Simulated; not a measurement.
CHLiOSi

```xyz
5

C     0.5634   -0.2642    1.1183
Li    1.2816   -0.0394    3.1726
O     1.5467    0.5061    1.5521
Si   -0.9105    0.4020    1.9032
H     0.7981   -1.0328    0.3547
```

Geometry: B3LYP-D3(BJ)/def2-SVP.

Theory: isolated molecule in a Gaussian basis; Kohn-Sham density functional theory, functional PBE0.

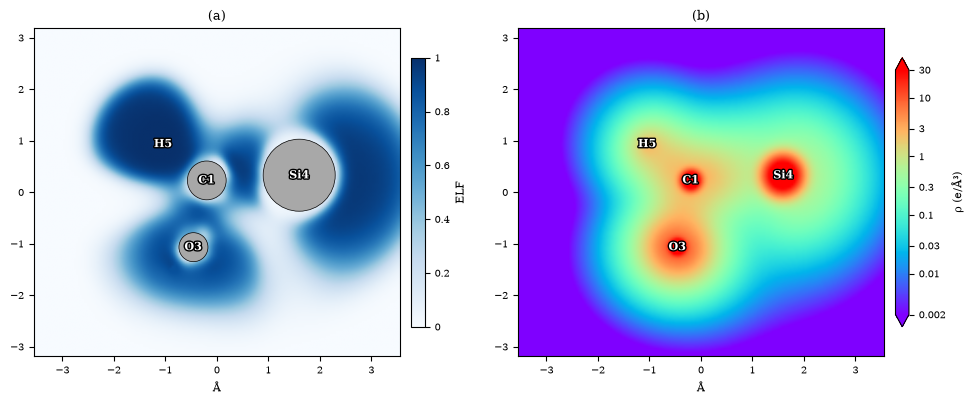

Figure 1. (a) electron localisation function; (b) electron density on the plane of atoms O3, C1 and Si4. Grey discs cover the atomic cores in the ELF map.

Question: Describe what can be read from this map.

Answer:
- The plane passes through C, O, Si and H nuclei.
- C–O (1.32 Å): the density is about 2.5 e/Å³ at the midpoint; the ELF peaks at about 0.85 between the atoms, as expected for a polar covalent bond.
- C–Si (1.80 Å): ρ at the midpoint is about 1 e/Å³; the ELF peaks at about 0.95 between the atoms: a shared electron pair.
- C–H (1.11 Å): the density is about 2 e/Å³ at the midpoint; the ELF climbs to about 1 towards the hydrogen, as it does in any bond to H (a covalent bond by its length).

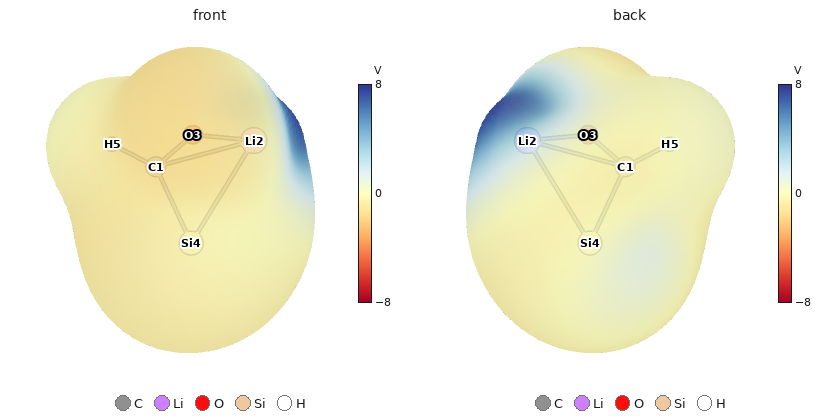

Figure 2. The molecular electrostatic potential painted on the density surface at 0.001 e/bohr³, seen from the front and from behind; the colour scale runs from red (negative) to blue (positive).

Question: Describe the electrostatic potential map.

Answer: The most negative region (about −1.6 V) lies over O3, the most positive (about +7.3 V) over Li2. O3 is a likely acceptor of a hydrogen bond.

Question: How polar is the molecule by this calculation?

Answer: Its dipole moment is 4.02 D.

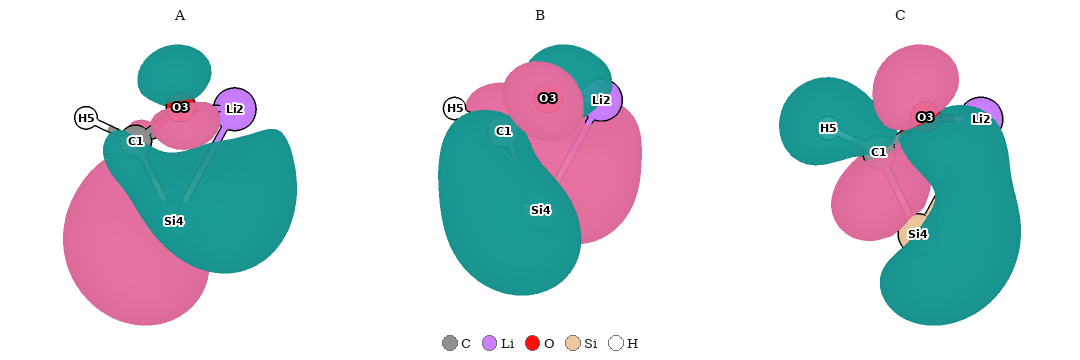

Figure 3. Three frontier orbitals at ±0.08 Å⁻³ᐟ² (teal and pink are the two phases), in no order.

Question: Which picture is the HOMO−1, the HOMO and the LUMO?

Answer: C is the HOMO−1 (−6.54 eV). By Hirshfeld shares it lies mainly on Si4 (about 40 %), O3 (about 30 %), C1 (about 20 %) and H5 (about 10 %). B is the HOMO (−5.04 eV). Its weight (Hirshfeld) is mainly on Si4 (about 50 %), C1 (about 20 %), O3 (about 20 %) and Li2 (about 10 %). A is the LUMO (−2.21 eV). Its weight (Hirshfeld) is mainly on Si4 (about 70 %), O3 (about 10 %) and C1 (about 5 %).

Question: What is the HOMO–LUMO gap?

Answer: 2.83 eV between the orbital energies.

Time and hardware: the run behind this (5 atoms in its input) took 11 s (wall time) on one thread of Intel Xeon at 2.5 GHz (Skylake/Cascade Lake). The command was `dft run input.yaml --threads 1 --pin off --max-ram 2610MiB --events-out events.jsonl --progress --plain --runs-dir runs`. The host was shared, and the program was a development build.
